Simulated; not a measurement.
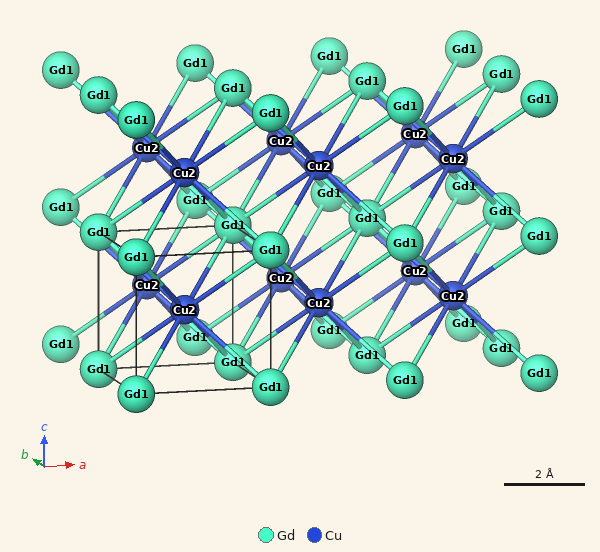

*The input geometry (ball-and-stick view of the cell of the calculation, repeated 3 × 2 × 2, seen slightly off an axis; atoms are numbered from 1 in the order of the input). An atom can appear more than once, as a periodic image.*

**Run report: GdCu, geometry relaxation (part 1 of 2)**

The run: geometry relaxation of GdCu (2 atoms in the cell). Method and program: DFT PBEsol, scalar-relativistic, plane waves, PAW, spin-polarised.

The structure was built on a prototype by a generator; it need not be a known phase. Figures and captions count atoms from 1; the log counts them from 0 in places.

**Input**
```yaml
crystal:
  lattice:
    - [3.51363622, 0.0, 0.0]
    - [0.0, 3.51363622, 0.0]
    - [0.0, 0.0, 3.51363622]
  atoms:
    - { symbol: Gd, position: [0.0, 0.0, 0.0], spin: 7.62 }
    - { symbol: Cu, position: [0.5, 0.5, 0.5] }
basis:
  ecutwfc: 420
kpoints:
  mp_grid: { grid: [10, 10, 10] }
hamiltonian:
  xc: pbesol
scf:
  occupations: { method: gaussian, width: 0.05 }
  lower_state_search: "off"
output:
  forces: true
  stress: true
  eigenvalues: true
  populations: true
  hubbard: { sites: [{ species: Gd, l: f }] }
magnetization:
  spin_polarized: true
relax:
  adjacent_minimum: "off"
  f_tol: 0.005
  max_steps: 80
  cell: { stress_tol: 0.05 }
```

Run on 8 threads of Arm Neoverse V2, 24 GiB of memory available, shared host.

Run as:
```bash
dft run input.yaml --threads 8 --pin off --max-ram 14336MiB --backend cpu --events-out ev --progress --plain --runs-dir out
```

**The program's output**
```
Gd: projections on atomic orbitals take those of the free atom [Kr 4d10] 4f7 5s2 5p6 5d1 6s2, of charge +0.00 (hamiltonian.pseudopotentials.projection_atoms); the dataset's partial waves leave at most 2.5e-4 of an orbital's norm unspanned inside its sphere
Engine: dft, aarch64-unknown-linux-gnu
Pseudopotentials: kind: paw
Pseudopotential: Gd, paw, valence charge 18, recommended cutoff 420 eV (normal), Gd.paw
Pseudopotential: Cu, paw, valence charge 19, recommended cutoff 420 eV (normal), Cu.paw
Functional definition: PBEsol
  exchange = pbesol_x
  correlation = pbesol_c
Crystal: 2 atoms, lattice volume = 43.378 Å³
Basis set: ecut = 420 eV, 847 PW (Γ), exchange–correlation on 48×48×48 points (8 copies of the dense FFT grid, shifted against one another)
Bands: 27, of which v1, the nominal top of the filled ones, is band 19 counted from 1 (18 counted from 0)
Symmetry: 48 space group operations
Space group: Pm-3m (ITA 221), of the structure as read, at distance tolerance 3.5e-5 Å
Magnetic group: BNS 221.92 (UNI 1594), of the structure as read, at distance tolerance 3.5e-5 Å
k-points: 56 of 1000
Non-local potential: Gd, projectors of the file, l = 0: 3, l = 1: 2, l = 2: 2, l = 3: 3
Non-local potential: Cu, projectors of the file, l = 0: 3, l = 1: 2, l = 2: 3, l = 3: 1
PAW form: soft (Blöchl's): semilocal exchange-correlation on the pseudo side does not see the compensation charge
PAW frozen core: Gd, regenerated for the run's functional, and the local potential with it (the file was generated under x = pbe(κ = 0.804, μ = 0.2195149727645171), c = pbe(β = 0.06672455060314922))
PAW frozen core: Cu, regenerated for the run's functional, and the local potential with it (the file was generated under x = pbe(κ = 0.804, μ = 0.2195149727645171), c = pbe(β = 0.06672455060314922))
PAW one-centre angular grid: Gd, 590 points (default); XC on 64 Gauss nodes
PAW one-centre angular grid: Cu, 590 points (default); XC on 64 Gauss nodes
Initial density: superposition of atomic densities (chi_scale 0.1, normalization cell)
Starting moments: Σ|m| = 7.62 μB on 1 of 2 sites
Initial wavefunctions: pseudopotential atomic-orbital guess
Functional: x = pbesol(κ = 0.804, μ = 0.12345679012345678), c = pbesol(β = 0.046)
SCF iter   1: F=—  HF=-15816.653354 eV  |F-HF|=—  |Δ(HF+E_count)|=         —  Δρ=2.60e-1 (↑2.41e-1 ↓2.60e-1)  dr2=2.67e1  dr2_m=1.67e1  M=7.656 μB ∫|m|=7.855 μB  β_m=1.00  ethr=3.10e-3  ⟨swp⟩=5.0  Hψ=10638  notcnv=0
preconditioner: auto → Kerker (q_TF=auto, 2.657 Å⁻¹)  [metal: Δε(μ)=0.003 eV  Ē_g=8.559 eV  σ=0.050 eV  W_gap=0.04  n_scr=18 (ndim 8)  ℏωp=29.3 eV  f_vac=0.000  D(μ)=2.12/eV (n_scr^D=18)]
spin=Collinear: Kerker preconditioning applied to the charge; magnetization (m = ρ↑ − ρ↓) channel mixes plain (no charge-response kernel on spin).
SCF iter   2: F=—  HF=-15813.145731 eV  |F-HF|=—  |Δ(HF+E_count)|=    3.51e0  Δρ=6.66e-2 (↑6.66e-2 ↓6.54e-2)  dr2=3.99e0  dr2_m=2.47e-1  M=7.410 μB ∫|m|=7.416 μB  β_m=0.30  ethr=3.10e-3  ⟨swp⟩=3.1  Hψ=8622  notcnv=0  defer=142
SCF iter   3: F=—  HF=-15814.838361 eV  |F-HF|=—  |Δ(HF+E_count)|=    1.69e0  Δρ=2.15e-2 (↑1.32e-2 ↓2.15e-2)  dr2=2.64e-1  dr2_m=7.47e-2  M=7.248 μB ∫|m|=7.275 μB  β_m=0.30  ethr=3.10e-3  ⟨swp⟩=2.7  Hψ=7010  notcnv=0  defer=147
SCF iter   4: F=—  HF=-15815.988803 eV  |F-HF|=—  |Δ(HF+E_count)|=    1.15e0  Δρ=2.09e-2 (↑1.17e-2 ↓2.09e-2)  dr2=2.83e-1  dr2_m=4.27e-2  M=7.249 μB ∫|m|=7.270 μB  β_m=1.00  ethr=7.13e-4  ⟨swp⟩=2.6  Hψ=6075  notcnv=0  defer=149
SCF iter   5: F=—  HF=-15816.581513 eV  |F-HF|=—  |Δ(HF+E_count)|=   5.93e-1  Δρ=2.04e-2 (↑2.03e-2 ↓2.04e-2)  dr2=5.32e-1  dr2_m=3.81e-3  M=7.097 μB ∫|m|=7.102 μB  β_m=0.30  ethr=7.13e-4  ⟨swp⟩=2.9  Hψ=5895  notcnv=0  defer=149
SCF iter   6: F=—  HF=-15816.797477 eV  |F-HF|=—  |Δ(HF+E_count)|=   2.16e-1  Δρ=1.34e-2 (↑1.34e-2 ↓1.21e-2)  dr2=1.91e-1  dr2_m=8.33e-3  M=7.161 μB ∫|m|=7.167 μB  β_m=1.00  ethr=7.13e-4  ⟨swp⟩=2.2  Hψ=5703  notcnv=0  defer=156
SCF iter   7: F=—  HF=-15816.923189 eV  |F-HF|=—  |Δ(HF+E_count)|=   1.26e-1  Δρ=8.77e-3 (↑8.77e-3 ↓8.48e-3)  dr2=1.03e-1  dr2_m=1.71e-4  M=7.129 μB ∫|m|=7.134 μB  β_m=0.30  ethr=5.15e-4  ⟨swp⟩=2.0  Hψ=3547  notcnv=0  defer=156
SCF iter   8: F=—  HF=-15816.988372 eV  |F-HF|=—  |Δ(HF+E_count)|=   6.52e-2  Δρ=3.43e-3 (↑2.73e-3 ↓3.43e-3)  dr2=7.08e-3  dr2_m=7.65e-4  M=7.116 μB ∫|m|=7.121 μB  β_m=0.30  ethr=2.78e-4  ⟨swp⟩=2.4  Hψ=4857  notcnv=0  defer=156
SCF iter   9: F=—  HF=-15817.033927 eV  |F-HF|=—  |Δ(HF+E_count)|=   4.56e-2  Δρ=2.19e-3 (↑1.80e-3 ↓2.19e-3)  dr2=3.00e-3  dr2_m=2.01e-4  M=7.122 μB ∫|m|=7.127 μB  β_m=0.30  ethr=1.91e-5  ⟨swp⟩=2.1  Hψ=4595  notcnv=0  defer=152
SCF iter  10: F=—  HF=-15817.057610 eV  |F-HF|=—  |Δ(HF+E_count)|=   2.37e-2  Δρ=8.64e-4 (↑6.99e-4 ↓8.64e-4)  dr2=3.00e-4  dr2_m=1.85e-4  M=7.126 μB ∫|m|=7.131 μB  β_m=1.00  ethr=8.11e-6  ⟨swp⟩=2.0  Hψ=4351  notcnv=0  defer=152
SCF iter  11: F=—  HF=-15817.067393 eV  |F-HF|=—  |Δ(HF+E_count)|=   9.78e-3  Δρ=2.93e-4 (↑2.93e-4 ↓2.72e-4)  dr2=1.09e-4  dr2_m=5.53e-6  M=7.121 μB ∫|m|=7.127 μB  β_m=0.30  ethr=8.12e-7  ⟨swp⟩=2.0  Hψ=4809  notcnv=0  defer=152
SCF iter  12: F=—  HF=-15817.072845 eV  |F-HF|=—  |Δ(HF+E_count)|=   5.45e-3  Δρ=2.73e-4 (↑1.92e-4 ↓2.73e-4)  dr2=4.07e-5  dr2_m=7.23e-6  M=7.121 μB ∫|m|=7.126 μB  β_m=0.30  ethr=2.95e-7  ⟨swp⟩=2.0  Hψ=4893  notcnv=0  defer=152
Mixer restart at iter 12: flushing history
spin-set hold released at iteration 12 (settled: charge residual and site-moment steps within their bounds): the magnetisation degrees of freedom join the quasi-Newton model from the next iteration; the mixer history was flushed
SCF iter  13: F=—  HF=-15817.075586 eV  |F-HF|=—  |Δ(HF+E_count)|=   2.74e-3  Δρ=2.58e-4 (↑1.56e-4 ↓2.58e-4)  dr2=3.81e-5  dr2_m=6.35e-6  M=7.121 μB ∫|m|=7.127 μB  β_m=0.65  ethr=1.10e-7  ⟨swp⟩=2.0  Hψ=4208  notcnv=0  defer=152
SCF iter  14: F=—  HF=-15817.078399 eV  |F-HF|=—  |Δ(HF+E_count)|=   2.81e-3  Δρ=3.75e-4 (↑2.92e-4 ↓3.75e-4)  dr2=1.20e-4  dr2_m=1.46e-6  M=7.121 μB ∫|m|=7.126 μB  β_m=0.60  ethr=1.03e-7  ⟨swp⟩=2.3  Hψ=5370  notcnv=0  defer=152
SCF iter  15: F=—  HF=-15817.078387 eV  |F-HF|=—  |Δ(HF+E_count)|=   1.16e-5  Δρ=3.11e-4 (↑3.03e-4 ↓3.11e-4)  dr2=1.22e-4  dr2_m=1.70e-6  M=7.122 μB ∫|m|=7.128 μB  β_m=0.51  ethr=1.03e-7  ⟨swp⟩=2.0  Hψ=4953  notcnv=0  defer=152
SCF iter  16: F=—  HF=-15817.078370 eV  |F-HF|=—  |Δ(HF+E_count)|=   1.68e-5  Δρ=1.20e-4 (↑1.20e-4 ↓1.04e-4)  dr2=1.86e-5  dr2_m=2.03e-7  M=7.121 μB ∫|m|=7.127 μB  β_m=0.70  ethr=1.03e-7  ⟨swp⟩=2.0  Hψ=3493  notcnv=0  defer=152
SCF iter  17: F=—  HF=-15817.078371 eV  |F-HF|=—  |Δ(HF+E_count)|=   9.42e-7  Δρ=4.28e-5 (↑3.51e-5 ↓4.28e-5)  dr2=9.75e-7  dr2_m=1.96e-7  M=7.120 μB ∫|m|=7.126 μB  β_m=0.78  ethr=5.04e-8  ⟨swp⟩=2.1  Hψ=4230  notcnv=0  defer=152
SCF iter  18: F=—  HF=-15817.078371 eV  |F-HF|=—  |Δ(HF+E_count)|=   1.19e-7  Δρ=1.93e-5 (↑1.33e-5 ↓1.93e-5)  dr2=3.47e-7  dr2_m=1.36e-8  M=7.120 μB ∫|m|=7.126 μB  β_m=0.69  ethr=2.63e-9  ⟨swp⟩=2.1  Hψ=4438  notcnv=0  defer=152
iter 19 did not close the SCF: its close was put off until two iterations running show no level that it waits for move by more than its bar (scf_convergence_deferred on its scf_iter line)
SCF iter  19: F=-15817.078371 eV  HF=-15817.078371 eV  |F-HF|=7.49e-8  |Δ(HF+E_count)|=   9.61e-8  Δρ=8.98e-6 (↑4.64e-6 ↓8.98e-6)  dr2=5.36e-8  dr2_m=3.31e-9  M=7.120 μB ∫|m|=7.126 μB  β_m=0.80  ethr=2.70e-10  ⟨swp⟩=8.2  Hψ=13530  notcnv=0
iter 20 did not close the SCF: its close was put off until two iterations running show no level that it waits for move by more than its bar (scf_convergence_deferred on its scf_iter line)
SCF iter  20: F=-15817.078371 eV  HF=-15817.078371 eV  |F-HF|=3.38e-9  |Δ(HF+E_count)|=   8.74e-9  Δρ=1.81e-6 (↑1.33e-6 ↓1.81e-6)  dr2=3.50e-9  dr2_m=3.61e-10  M=7.120 μB ∫|m|=7.126 μB  β_m=0.90  ethr=1.45e-10  ⟨swp⟩=2.8  Hψ=9742  notcnv=0
SCF iter  21: F=-15817.078371 eV  HF=-15817.078371 eV  |F-HF|=9.82e-11  |Δ(HF+E_count)|=  1.71e-10  Δρ=3.03e-7 (↑1.74e-7 ↓3.03e-7)  dr2=7.79e-11  dr2_m=9.70e-12  M=7.120 μB ∫|m|=7.126 μB  ethr=9.47e-12  ⟨swp⟩=1.3  Hψ=7804  notcnv=0
SCF 1 converged in 21 iterations: F = -15817.078371 eV  dr2 = 7.79e-11
  greatest PAW one-centre occupation: 1.000 electrons in one spin orbital (limit 2), on the Cu atom at site 1 (counted from 0), in its partial waves of l = 0
relax step   1: F+E_penalty+E_count = -15817.07837133 eV  Δ(F+E_penalty+E_count) = +0.000e0 eV  max|allowed force component| = 1.045e-29 eV/Å  Δτ_max = 0.0000 Å  P = -3.712 GPa  Ω = 43.378 Å³  (21 SCF iters, dr2 threshold 1.00e-7 eV, accepted)
Crystal: 2 atoms, lattice volume = 39.912 Å³
Basis set: ecut = 420 eV, 751 PW (Γ), exchange–correlation on 48×48×48 points (8 copies of the dense FFT grid, shifted against one another)
Initial density: handed on by an earlier stage of this run
Starting moments: Σ|m| = 7.62 μB on 1 of 2 sites; this step starts from the density that it was given
Initial wavefunctions: those handed on with the density
iter 1 solved again at ethr=9.00e-4 eV; its pass at ethr=3.10e-3 eV (dr2=3.33e-1 eV) is discarded
SCF iter   1: F=—  HF=-15817.128658 eV  |F-HF|=—  |Δ(HF+E_count)|=         —  Δρ=2.44e-2 (↑1.84e-2 ↓2.44e-2)  dr2=3.34e-1  dr2_m=7.13e-2  M=7.288 μB ∫|m|=7.289 μB  β_m=0.30  ethr=9.00e-4  ⟨swp⟩=1.0  Hψ=15330  notcnv=0
preconditioner: auto → Kerker (q_TF=auto, 2.694 Å⁻¹)  [metal: Δε(μ)=0.024 eV  Ē_g=9.719 eV  σ=0.050 eV  W_gap=0.26  n_scr=18 (ndim 8)  ℏωp=30.5 eV  f_vac=0.000  D(μ)=2.39/eV (n_scr^D=26)]
spin=Collinear: Kerker preconditioning applied to the charge; magnetization (m = ρ↑ − ρ↓) channel mixes plain (no charge-response kernel on spin).
SCF iter   2: F=—  HF=-15817.099810 eV  |F-HF|=—  |Δ(HF+E_count)|=   2.88e-2  Δρ=1.32e-2 (↑9.24e-3 ↓1.32e-2)  dr2=1.71e-2  dr2_m=3.86e-2  M=7.256 μB ∫|m|=7.256 μB  β_m=0.30  ethr=9.00e-4  ⟨swp⟩=2.0  Hψ=4705  notcnv=0
SCF iter   3: F=—  HF=-15817.097833 eV  |F-HF|=—  |Δ(HF+E_count)|=   1.98e-3  Δρ=8.39e-3 (↑6.98e-3 ↓8.39e-3)  dr2=1.61e-2  dr2_m=1.87e-2  M=7.234 μB ∫|m|=7.235 μB  β_m=0.41  ethr=4.63e-5  ⟨swp⟩=2.0  Hψ=6723  notcnv=0  defer=125
SCF iter   4: F=—  HF=-15817.102080 eV  |F-HF|=—  |Δ(HF+E_count)|=   4.25e-3  Δρ=3.12e-3 (↑1.90e-3 ↓3.12e-3)  dr2=2.10e-3  dr2_m=1.59e-3  M=7.222 μB ∫|m|=7.222 μB  β_m=0.40  ethr=4.34e-5  ⟨swp⟩=2.0  Hψ=5251  notcnv=0  defer=126
SCF iter   5: F=—  HF=-15817.103028 eV  |F-HF|=—  |Δ(HF+E_count)|=   9.48e-4  Δρ=1.35e-3 (↑1.35e-3 ↓1.28e-3)  dr2=1.01e-3  dr2_m=1.15e-4  M=7.205 μB ∫|m|=7.205 μB  β_m=0.70  ethr=5.67e-6  ⟨swp⟩=2.0  Hψ=4638  notcnv=0  defer=126
SCF iter   6: F=—  HF=-15817.103562 eV  |F-HF|=—  |Δ(HF+E_count)|=   5.34e-4  Δρ=2.77e-4 (↑2.77e-4 ↓1.69e-4)  dr2=3.47e-5  dr2_m=9.41e-6  M=7.190 μB ∫|m|=7.190 μB  β_m=0.82  ethr=2.73e-6  ⟨swp⟩=2.0  Hψ=4660  notcnv=0  defer=126
SCF iter   7: F=—  HF=-15817.103583 eV  |F-HF|=—  |Δ(HF+E_count)|=   2.15e-5  Δρ=1.76e-4 (↑1.50e-4 ↓1.76e-4)  dr2=2.31e-5  dr2_m=1.33e-6  M=7.185 μB ∫|m|=7.186 μB  β_m=0.91  ethr=9.38e-8  ⟨swp⟩=2.0  Hψ=4139  notcnv=0  defer=126
SCF iter   8: F=—  HF=-15817.103587 eV  |F-HF|=—  |Δ(HF+E_count)|=   3.77e-6  Δρ=7.34e-5 (↑6.43e-5 ↓7.34e-5)  dr2=3.91e-6  dr2_m=2.97e-7  M=7.184 μB ∫|m|=7.184 μB  β_m=0.89  ethr=6.25e-8  ⟨swp⟩=1.0  Hψ=2882  notcnv=0  defer=126
iter 9 did not close the SCF: its close was put off until two iterations running show no level that it waits for move by more than its bar (scf_convergence_deferred on its scf_iter line)
SCF iter   9: F=-15817.103587 eV  HF=-15817.103587 eV  |F-HF|=2.17e-8  |Δ(HF+E_count)|=   5.75e-8  Δρ=1.14e-5 (↑1.14e-5 ↓9.21e-6)  dr2=4.57e-8  dr2_m=3.16e-8  M=7.183 μB ∫|m|=7.184 μB  β_m=0.94  ethr=5.41e-10  ⟨swp⟩=6.2  Hψ=13165  notcnv=0
iter 10 did not close the SCF: its close was put off until two iterations running show no level that it waits for move by more than its bar (scf_convergence_deferred on its scf_iter line)
SCF iter  10: F=-15817.103587 eV  HF=-15817.103587 eV  |F-HF|=2.78e-8  |Δ(HF+E_count)|=   8.88e-8  Δρ=5.00e-6 (↑5.00e-6 ↓3.84e-6)  dr2=2.80e-8  dr2_m=2.96e-9  M=7.183 μB ∫|m|=7.183 μB  β_m=0.90  ethr=1.24e-10  ⟨swp⟩=2.5  Hψ=10262  notcnv=0
SCF iter  11: F=-15817.103587 eV  HF=-15817.103587 eV  |F-HF|=3.20e-10  |Δ(HF+E_count)|=   8.97e-9  Δρ=1.28e-6 (↑1.28e-6 ↓1.28e-6)  dr2=1.09e-9  dr2_m=4.11e-10  M=7.183 μB ∫|m|=7.183 μB  ethr=7.56e-11  ⟨swp⟩=2.0  Hψ=8631  notcnv=0
SCF 2 converged in 11 iterations: F = -15817.103587 eV  dr2 = 1.09e-9
relax step   2: F+E_penalty+E_count = -15817.10358713 eV  Δ(F+E_penalty+E_count) = -2.522e-2 eV  max|allowed force component| = 8.125e-29 eV/Å  Δτ_max = 0.0000 Å  P = +1.861 GPa  Ω = 39.912 Å³  energy of the carried Pulay correction = +1.017e-3 eV  (11 SCF iters, dr2 threshold 2.00e-7 eV, accepted)
Crystal: 2 atoms, lattice volume = 41.006 Å³
Basis set: ecut = 420 eV, 799 PW (Γ), exchange–correlation on 48×48×48 points (8 copies of the dense FFT grid, shifted against one another)
iter 1 solved again at ethr=9.00e-5 eV; its pass at ethr=3.10e-3 eV (dr2=3.33e-2 eV) is discarded
SCF iter   1: F=—  HF=-15817.111760 eV  |F-HF|=—  |Δ(HF+E_count)|=         —  Δρ=8.06e-3 (↑5.77e-3 ↓8.06e-3)  dr2=3.35e-2  dr2_m=8.42e-3  M=7.126 μB ∫|m|=7.129 μB  β_m=0.30  ethr=9.00e-5  ⟨swp⟩=1.0  Hψ=14201  notcnv=0
preconditioner: auto → Kerker (q_TF=auto, 2.682 Å⁻¹)  [metal: Δε(μ)=0.019 eV  Ē_g=9.780 eV  σ=0.050 eV  W_gap=0.21  n_scr=18 (ndim 8)  ℏωp=30.1 eV  f_vac=0.000  D(μ)=2.47/eV (n_scr^D=26)]
spin=Collinear: Kerker preconditioning applied to the charge; magnetization (m = ρ↑ − ρ↓) channel mixes plain (no charge-response kernel on spin).
SCF iter   2: F=—  HF=-15817.108272 eV  |F-HF|=—  |Δ(HF+E_count)|=   3.49e-3  Δρ=4.08e-3 (↑2.90e-3 ↓4.08e-3)  dr2=1.20e-3  dr2_m=4.12e-3  M=7.138 μB ∫|m|=7.140 μB  β_m=0.32  ethr=9.00e-5  ⟨swp⟩=2.0  Hψ=4663  notcnv=0
SCF iter   3: F=—  HF=-15817.108333 eV  |F-HF|=—  |Δ(HF+E_count)|=   6.19e-5  Δρ=2.60e-3 (↑2.20e-3 ↓2.60e-3)  dr2=1.86e-3  dr2_m=1.84e-3  M=7.144 μB ∫|m|=7.146 μB  β_m=0.43  ethr=3.24e-6  ⟨swp⟩=2.0  Hψ=5465  notcnv=0
SCF iter   4: F=—  HF=-15817.108805 eV  |F-HF|=—  |Δ(HF+E_count)|=   4.71e-4  Δρ=1.28e-3 (↑7.16e-4 ↓1.28e-3)  dr2=5.29e-4  dr2_m=2.07e-4  M=7.146 μB ∫|m|=7.148 μB  β_m=0.39  ethr=3.24e-6  ⟨swp⟩=2.0  Hψ=5097  notcnv=0
SCF iter   5: F=—  HF=-15817.108837 eV  |F-HF|=—  |Δ(HF+E_count)|=   3.18e-5  Δρ=4.77e-4 (↑4.77e-4 ↓4.49e-4)  dr2=1.24e-4  dr2_m=1.43e-5  M=7.153 μB ∫|m|=7.155 μB  β_m=0.69  ethr=1.43e-6  ⟨swp⟩=2.5  Hψ=4653  notcnv=0
SCF iter   6: F=—  HF=-15817.108913 eV  |F-HF|=—  |Δ(HF+E_count)|=   7.61e-5  Δρ=1.01e-4 (↑9.12e-5 ↓1.01e-4)  dr2=7.57e-6  dr2_m=6.51e-7  M=7.159 μB ∫|m|=7.161 μB  β_m=0.85  ethr=3.34e-7  ⟨swp⟩=2.0  Hψ=4654  notcnv=0
SCF iter   7: F=—  HF=-15817.108919 eV  |F-HF|=—  |Δ(HF+E_count)|=   6.02e-6  Δρ=8.04e-5 (↑6.05e-5 ↓8.04e-5)  dr2=5.56e-6  dr2_m=1.97e-7  M=7.159 μB ∫|m|=7.161 μB  β_m=0.92  ethr=2.05e-8  ⟨swp⟩=2.2  Hψ=3814  notcnv=0
SCF iter   8: F=-15817.108919 eV  HF=-15817.108919 eV  |F-HF|=6.14e-8  |Δ(HF+E_count)|=   6.94e-8  Δρ=1.11e-5 (↑9.29e-6 ↓1.11e-5)  dr2=5.02e-8  dr2_m=2.35e-8  M=7.160 μB ∫|m|=7.162 μB  ethr=5.41e-10  ⟨swp⟩=4.7  Hψ=12775  notcnv=0
SCF 3 converged in 8 iterations: F = -15817.108919 eV  dr2 = 5.02e-8
relax step   3: F+E_penalty+E_count = -15817.10891865 eV  Δ(F+E_penalty+E_count) = -5.332e-3 eV  max|allowed force component| = 5.391e-30 eV/Å  Δτ_max = 0.0000 Å  P = -0.157 GPa  Ω = 41.006 Å³  energy of the carried Pulay correction = +6.871e-4 eV  (8 SCF iters, dr2 threshold 2.00e-7 eV, accepted)
Crystal: 2 atoms, lattice volume = 40.919 Å³
iter 1 solved again at ethr=5.69e-7 eV; its pass at ethr=3.10e-3 eV (dr2=2.11e-4 eV) is discarded
```

Run time: the PBEsol cell relaxation behind this (2 atoms in its input) needed 6 s (wall time) on 8 threads of Arm Neoverse V2. The machine was shared, and the program was a development build.
